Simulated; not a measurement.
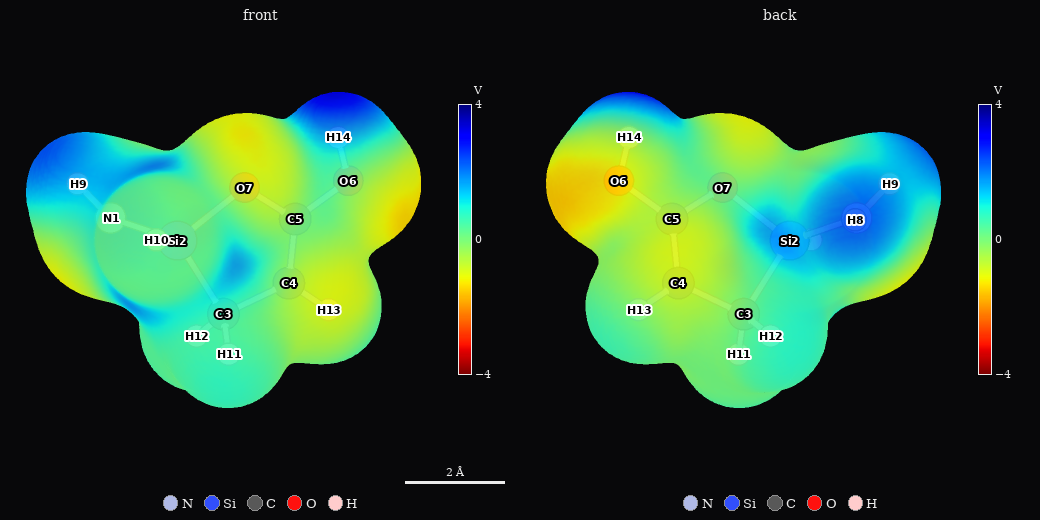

C3H7NO2Si (SMILES N[SiH]1CC=C(O)O1). The molecular electrostatic potential painted on the density surface at 0.004 e/bohr³, seen from the front and from behind; red is negative and blue positive.

All numbers below come from an electronic-structure code, RKS B3LYP-D4/def2-SVP.

```xyz
14

N     0.1158    0.3601    2.3334
Si    0.6338    0.6243    0.7208
C     0.9961   -0.9721   -0.2227
C    -0.0906   -0.9491   -1.2765
C    -0.8483    0.1666   -1.2804
O    -1.8613    0.4366   -2.1194
O    -0.6099    1.1494   -0.3678
H    -0.5012   -0.4120    2.5665
H     0.0179    1.1254    2.9928
H     1.6375    1.7144    0.7594
H     2.0164   -0.9802   -0.6509
H     0.9422   -1.8501    0.4474
H    -0.2559   -1.7509   -1.9958
H    -2.2057    1.3084   -1.8781
```

### Where is the surface potential most negative and most positive?

The most negative region (about −1.6 V) lies over O6, the most positive (about +3.1 V) over H14. O6 is a likely acceptor of a hydrogen bond.

Run time: a run of the B3LYP-D4/def2-SVP relaxation behind this (14 atoms in its input) took 32 s of wall time on 2 threads of Intel Xeon 6975P-C (Granite Rapids). The host was shared, and the program was a development build.
